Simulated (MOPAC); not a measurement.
# C7H8O (m-cresol): PM3

What is the vertical ionisation energy of C7H8O (m-cresol) at PM3? 

The results are computed with MOPAC 23.2.5.

1 further run of the same task is left out (set aside as unsound or not needed).

## 1. The structure to begin with

C7H8O: 16 atoms, total charge 0, spin state singlet. As SMILES, `Cc1cccc(O)c1`. Geometry: optimised at PM3. This is one conformer, not always the lowest.

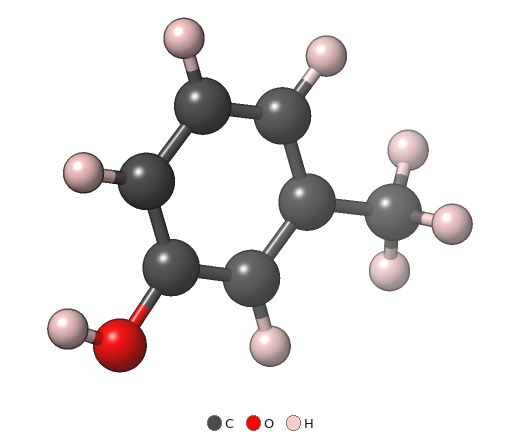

The structure, seen from a chosen angle (carbon dark grey, oxygen red, hydrogen pink).

## 2. Vibrational wavenumbers at PM3

run.mop reads:

```
PM3 FORCE THERMO SINGLET THREADS=1 AUX(PRECISION=6)
frequencies of C7H8O
Cc1cccc(O)c1
C      0.744752 +1    -1.782764 +1     1.415681 +1
C      0.371600 +1    -0.672612 +1     0.501175 +1
C      1.358372 +1    -0.018923 +1    -0.242272 +1
C      1.019861 +1     1.029460 +1    -1.088152 +1
C     -0.301700 +1     1.442825 +1    -1.208567 +1
C     -1.287562 +1     0.783852 +1    -0.463138 +1
O     -2.613065 +1     1.121426 +1    -0.518932 +1
C     -0.959180 +1    -0.275182 +1     0.393467 +1
H      1.037558 +1    -1.385640 +1     2.397373 +1
H      1.593045 +1    -2.361510 +1     1.026817 +1
H     -0.087892 +1    -2.480351 +1     1.576239 +1
H      2.402951 +1    -0.337421 +1    -0.156419 +1
H      1.799366 +1     1.536009 +1    -1.666751 +1
H     -0.559255 +1     2.270624 +1    -1.878631 +1
H     -2.703420 +1     1.843362 +1    -1.128359 +1
H     -1.740710 +1    -0.784110 +1     0.970337 +1
```

On the command line:

```
$ mopac run.mop
```

run.out:

```text
MOPAC v23.2.5
PM3 CALCULATION RESULTS
[...]
           Empirical Formula: C7 H8 O  =    16 atoms
      MOLECULAR POINT GROUP   :   C1
[...]
 DIPOLE           X         Y         Z       TOTAL
 POINT-CHG.    -0.053     0.482    -0.022     0.485
 HYBRID         0.625     0.269    -0.021     0.681
 SUM            0.572     0.751    -0.043     0.945
          GRADIENT NORM =   0.01389
[...]
          ZERO POINT ENERGY      82.920 KCAL/MOL
[...]
 FREQUENCY            36.75         C  1 -- H  9         +34.7% (999.0%)      0.0%
[...]
 FREQUENCY           187.95         C  1 -- C  2         +24.4% (284.2%)      0.0%
[...]
 FREQUENCY          3073.90         C  4 -- H 13         +45.0% ( 68.0%)    100.0%
[...]
 FREQUENCY          3077.73         C  1 -- H 11         +50.7% ( 73.5%)     97.3%
[...]
 FREQUENCY          3170.52         C  1 -- H 11         +35.2% ( 57.1%)     97.4%
[...]
 FREQUENCY          3888.42         O  7 -- H 15         +99.6% (100.0%)     99.9%
[...]
   TEMP. (K)   PARTITION FUNCTION   H.O.F.    ENTHALPY  HEAT CAPACITY ENTROPY
                                   KCAL/MOL   CAL/MOLE    CAL/K/MOL  CAL/K/MOL
 298.00  VIB.     0.5488D+02                  2932.3815    21.9627    17.7993
         ROT.     0.3043D+06                   888.2803     2.9808    28.0711
         INT.     0.1670D+08                  3820.6618    24.9435    45.8704
         TRA.     0.1087D+28                  1480.4672     4.9680    39.9490
         TOT.                      -31.129    5301.1289    29.9115    85.8194
 200.00  VIB.     0.1155D+02                  1199.4441    13.4825    10.8599
         ROT.     0.1673D+06                   596.1613     2.9808    26.8824
[...]
           FORCE CONSTANT IN CARTESIAN COORDINATES (Millidynes/A)
    ATOM   CHEMICAL       X               Y               Z
   NUMBER   SYMBOL  FORCE CONSTANT  FORCE CONSTANT  FORCE CONSTANT
      1       C        8.992501        8.512479        7.961431
      2       C       12.361511       12.158518        2.761335
      3       C       12.282601       11.812936        2.278979
      4       C       12.098118       12.064972        2.333253
      5       C       12.064718       12.045484        2.187198
      6       C       12.520601       12.937713        2.370017
      7       O       10.579335        7.157746        0.291077
      8       C       12.045888       12.212229        2.236806
      9       H        1.142881        0.661575        4.826459
     10       H        1.290203        3.537881        1.910592
[...]
 * JOB ENDED NORMALLY *
[...]
```

Run time: 0.36 s. Hardware: 1 thread of Arm Neoverse V1, shared host.

## 3. The doublet cation: the energy at PM3

mol.mop reads:

```
PM3 DOUBLET 1SCF DISP CHARGE=1 AUX(PRECISION=6) THREADS=1


C      0.744752 +1    -1.782764 +1     1.415681 +1
C      0.371600 +1    -0.672612 +1     0.501175 +1
C      1.358372 +1    -0.018923 +1    -0.242272 +1
C      1.019861 +1     1.029460 +1    -1.088152 +1
C     -0.301700 +1     1.442825 +1    -1.208567 +1
C     -1.287562 +1     0.783852 +1    -0.463138 +1
O     -2.613065 +1     1.121426 +1    -0.518932 +1
C     -0.959180 +1    -0.275182 +1     0.393467 +1
H      1.037558 +1    -1.385640 +1     2.397373 +1
H      1.593045 +1    -2.361510 +1     1.026817 +1
H     -0.087892 +1    -2.480351 +1     1.576239 +1
H      2.402951 +1    -0.337421 +1    -0.156419 +1
H      1.799366 +1     1.536009 +1    -1.666751 +1
H     -0.559255 +1     2.270624 +1    -1.878631 +1
H     -2.703420 +1     1.843362 +1    -1.128359 +1
H     -1.740710 +1    -0.784110 +1     0.970337 +1
```

On the command line:

```
$ mopac mol.mop
```

mol.out:

```text
MOPAC v23.2.5
PM3 CALCULATION RESULTS
[...]
           Empirical Formula: C7 H8 O  =    16 atoms
      MOLECULAR POINT GROUP   :   C1
[...]
     SCF FIELD WAS ACHIEVED
[...]
                              SUM =        170.47992 KCAL/MOL = FINAL HEAT OF FORMATION
          TOTAL ENERGY            =      -1237.67650 EV
          ELECTRONIC ENERGY       =      -5443.23420 EV
          CORE-CORE REPULSION     =       4205.55770 EV
          COSMO AREA              =        147.68 SQUARE ANGSTROMS
          COSMO VOLUME            =        140.30 CUBIC ANGSTROMS
          IONIZATION POTENTIAL    =         15.094384 EV
          ALPHA SOMO LUMO (EV)    =        -15.196 -5.888
          BETA  SOMO LUMO (EV)    =        -15.094 -8.399
          NO. OF ALPHA ELECTRONS  =         21
          NO. OF BETA  ELECTRONS  =         20
          MOLECULAR WEIGHT        =        108.1396         POINT GROUP:  C1
[...]
                             CARTESIAN COORDINATES
   1    C        0.744752000    -1.782764000     1.415681000
   2    C        0.371600000    -0.672612000     0.501175000
   3    C        1.358372000    -0.018923000    -0.242272000
   4    C        1.019861000     1.029460000    -1.088152000
   5    C       -0.301700000     1.442825000    -1.208567000
   6    C       -1.287562000     0.783852000    -0.463138000
   7    O       -2.613065000     1.121426000    -0.518932000
   8    C       -0.959180000    -0.275182000     0.393467000
   9    H        1.037558000    -1.385640000     2.397373000
  10    H        1.593045000    -2.361510000     1.026817000
  11    H       -0.087892000    -2.480351000     1.576239000
  12    H        2.402951000    -0.337421000    -0.156419000
  13    H        1.799366000     1.536009000    -1.666751000
[...]
              NET ATOMIC CHARGES AND DIPOLE CONTRIBUTIONS
  ATOM NO.   TYPE          CHARGE      No. of ELECS.   s-Pop       p-Pop
    1          C          -0.103021        4.1030     1.12992     2.97310
    2          C           0.019245        3.9808     1.19303     2.78773
    3          C           0.061100        3.9389     1.19456     2.74434
    4          C          -0.053186        4.0532     1.18876     2.86443
    5          C          -0.101261        4.1013     1.19524     2.90602
    6          C           0.261737        3.7383     1.18115     2.55712
    7          O          -0.083564        6.0836     1.79166     4.29191
    8          C          -0.118633        4.1186     1.18958     2.92905
    9          H           0.093059        0.9069     0.90694
   10          H           0.081979        0.9180     0.91802
   11          H           0.082588        0.9174     0.91741
   12          H           0.145188        0.8548     0.85481
[...]
 DIPOLE           X         Y         Z       TOTAL
 POINT-CHG.     0.264     1.073    -0.892     1.421
 HYBRID        -0.057     0.605    -0.500     0.787
 SUM            0.207     1.678    -1.393     2.191
[...]
                    (S**2)  =    0.870406
[...]
 * JOB ENDED NORMALLY *
[...]
```

Wall time 0.04 s (1 thread of Arm Neoverse V1, shared host).

## 4. What came out

Level: PM3.

| quantity | value |
| --- | --- |
| run 2, PM3: heat of formation | -31.1 kcal/mol |
| run 2, PM3: lowest harmonic wavenumber | 37 cm⁻¹ |
| run 2, PM3: highest harmonic wavenumber | 3888 cm⁻¹ |
| run 2, PM3: zero-point energy | 346.9 kJ/mol |
| doublet cation: total energy | -45.48377 Eh |
| doublet cation: HOMO energy (over α and β) | -15.09 eV |
| doublet cation: LUMO energy (over α and β) | -8.40 eV |
| doublet cation: heat of formation | 170.5 kcal/mol |
| doublet cation: ⟨S²⟩ | 0.870 |
| vertical ionisation energy (to the doublet cation) | 8.743 eV |

In words: Removing an electron at fixed nuclei costs 8.74 eV (202 kcal/mol). All 42 modes (run 2, PM3) are real, so the shape is a minimum at this level. ⟨S²⟩ (doublet cation) is 0.87 where a pure doublet has 0.75: the reference is spin-contaminated.
